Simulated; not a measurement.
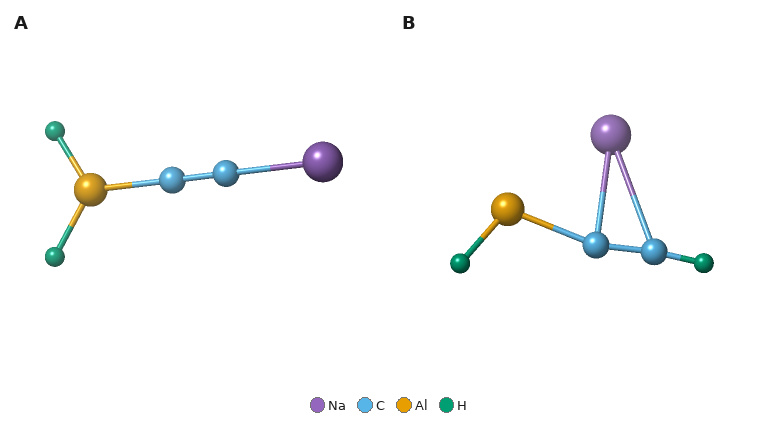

2 stationary structures of one formula. Geometries: PBE0-D4/def2-TZVP. Electronic energies: B3LYP-D4/def2-TZVPP, without zero-point energy. No frequency run is at hand to confirm each as a minimum.

**Which is lowest in energy, and by how much?**

A is lowest; B lies 25.6 kJ/mol above it (Cs).

Cost: of two timed runs behind this (B3LYP-D4/def2-TZVPP; inputs of 6 atoms), the shorter took 2.6 s of wall time and the longer 3.4 s, on 2 threads of Arm Neoverse V1. The hosts were shared with other jobs. The program was a development build.
